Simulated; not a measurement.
**Single-point calculation, with input and output: C16H33Cl3Si**

The run: single-point calculation of C16H33Cl3Si, SMILES CCCCCCCCCCCCCCCC[Si](Cl)(Cl)Cl. Method and program: RKS B2PLYP/def2-mTZVPP.

The geometry comes from this level: PBE-D4/def2-SVP.

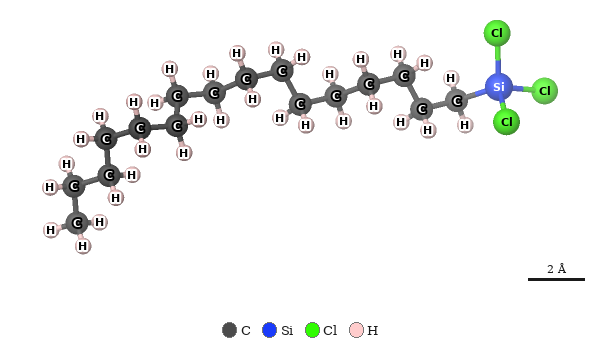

The structure (ball-and-stick view, seen at a tilt).

**The input**
```yaml
crystal:
  periodic: [false, false, false]
  atoms:
    - {symbol: C, position_ang: [-7.325671, 0.689798, 2.121537]}
    - {symbol: C, position_ang: [-7.155914, 0.079215, 0.728888]}
    - {symbol: C, position_ang: [-5.930727, 0.605143, -0.027068]}
    - {symbol: C, position_ang: [-5.749560, -0.013496, -1.417294]}
    - {symbol: C, position_ang: [-4.591389, 0.574606, -2.238766]}
    - {symbol: C, position_ang: [-3.194473, 0.458648, -1.608034]}
    - {symbol: C, position_ang: [-2.735072, -0.979761, -1.340003]}
    - {symbol: C, position_ang: [-1.331412, -1.100077, -0.729187]}
    - {symbol: C, position_ang: [-0.190854, -0.633347, -1.644642]}
    - {symbol: C, position_ang: [1.218587, -0.926208, -1.110119]}
    - {symbol: C, position_ang: [1.582782, -0.173148, 0.176303]}
    - {symbol: C, position_ang: [2.993339, -0.462225, 0.711046]}
    - {symbol: C, position_ang: [4.133755, 0.073825, -0.165031]}
    - {symbol: C, position_ang: [5.543983, -0.227900, 0.362020]}
    - {symbol: C, position_ang: [5.892614, 0.485319, 1.674454]}
    - {symbol: C, position_ang: [7.284649, 0.148998, 2.237342]}
    - {symbol: Si, position_ang: [8.766633, 0.787351, 1.283110]}
    - {symbol: Cl, position_ang: [10.454470, 0.675175, 2.480246]}
    - {symbol: Cl, position_ang: [8.467518, 2.767870, 0.745859]}
    - {symbol: Cl, position_ang: [9.157576, -0.291211, -0.445059]}
    - {symbol: H, position_ang: [-8.220231, 0.290580, 2.641929]}
    - {symbol: H, position_ang: [-6.444091, 0.480082, 2.763879]}
    - {symbol: H, position_ang: [-7.435938, 1.793673, 2.066877]}
    - {symbol: H, position_ang: [-8.069065, 0.271697, 0.121561]}
    - {symbol: H, position_ang: [-7.083207, -1.028754, 0.812239]}
    - {symbol: H, position_ang: [-6.005764, 1.713167, -0.124180]}
    - {symbol: H, position_ang: [-5.022371, 0.422358, 0.590492]}
    - {symbol: H, position_ang: [-6.692411, 0.116248, -1.993925]}
    - {symbol: H, position_ang: [-5.621556, -1.114532, -1.312267]}
    - {symbol: H, position_ang: [-4.803364, 1.649189, -2.436637]}
    - {symbol: H, position_ang: [-4.575547, 0.082615, -3.237136]}
    - {symbol: H, position_ang: [-2.467590, 0.961348, -2.281945]}
    - {symbol: H, position_ang: [-3.158371, 1.033887, -0.654961]}
    - {symbol: H, position_ang: [-2.773542, -1.558965, -2.291904]}
    - {symbol: H, position_ang: [-3.459481, -1.476625, -0.658408]}
    - {symbol: H, position_ang: [-1.306855, -0.532009, 0.227962]}
    - {symbol: H, position_ang: [-1.149043, -2.162846, -0.451874]}
    - {symbol: H, position_ang: [-0.309005, -1.125908, -2.635962]}
    - {symbol: H, position_ang: [-0.282493, 0.458792, -1.839583]}
    - {symbol: H, position_ang: [1.956737, -0.682311, -1.904751]}
    - {symbol: H, position_ang: [1.321963, -2.021432, -0.929053]}
    - {symbol: H, position_ang: [0.846181, -0.425332, 0.969206]}
    - {symbol: H, position_ang: [1.472558, 0.922458, 0.002278]}
    - {symbol: H, position_ang: [3.118591, -1.562632, 0.838302]}
    - {symbol: H, position_ang: [3.077901, -0.031415, 1.732388]}
    - {symbol: H, position_ang: [4.044963, -0.350176, -1.188249]}
    - {symbol: H, position_ang: [4.014662, 1.175307, -0.285715]}
    - {symbol: H, position_ang: [6.286515, 0.049350, -0.416710]}
    - {symbol: H, position_ang: [5.658906, -1.327526, 0.501813]}
    - {symbol: H, position_ang: [5.812835, 1.585283, 1.527727]}
    - {symbol: H, position_ang: [5.140704, 0.228799, 2.451393]}
    - {symbol: H, position_ang: [7.411874, 0.576931, 3.255988]}
    - {symbol: H, position_ang: [7.424691, -0.949875, 2.343617]}
basis:
  gaussian: {orbitals: def2-mTZVPP, fitting: {mean_field: def2-universal-jkfit}}
hamiltonian: {xc: {name: B2PLYP}, dispersion: d2}
scf: {lower_state_search: off}
output: {forces: true}
```

Hardware: 2 CPU threads and a GPU, shared host.

Run as:
```bash
dft run in.yaml --threads 2 --pin off --events-out ev --progress --plain --max-ram 22528MiB --backend cuda --devices 0, --max-vram 18GiB
```

**Log**
```
Error: YAML parse error: error: line 59 column 47: hamiltonian.dispersion: `d2` is not `none`, `rvv10`, `d3bj`, `d3bjatm`, `d4` or a map `{method: …, s8: …, a1: …, a2_bohr: …}` (numbers without units, a2 in bohr) or `{method: …, functional: …}`
  --> <input>:59:47
   |
57 | basis:
58 |   gaussian: {orbitals: def2-mTZVPP, fitting: {mean_field: def2-universal-jkfit}}
59 | hamiltonian: {xc: {name: B2PLYP}, dispersion: d2}
   |                                               ^ hamiltonian.dispersion: `d2` is not `none`, `rvv10`, `d3bj`, `d3bjatm`, `d4` or a map `{method: …, s8: …, a1: …, a2_bohr: …}` (numbers without units, a2 in bohr) or `{method: …, functional: …}`
60 | scf: {lower_state_search: off}
61 | output: {forces: true}
   |
```

**Outcome**

- outcome: refused by the program

A setting was made wrong on purpose: damping. The program refused the input: “YAML parse error: error: line 59 column 47: hamiltonian.dispersion: `d2` is not `none`, `rvv10`, `d3bj`, `d3bjatm`, `d4` or a map `{method: …, s8: …, a1: …, a2_bohr: …}` (numbers without units, a2 in bohr) or `{method: …, functional: …}` --> <input>:59:47 | 57 | basis: 58 | gaussian: {orbitals: def2-mTZVPP, fitting: …”

Time and hardware: the run behind this (53 atoms in its input) lasted 0.06 s of wall time on one NVIDIA H100 GPU, with 2 threads of AMD EPYC 7R13. The machine and GPU were shared, and the program was a development build.
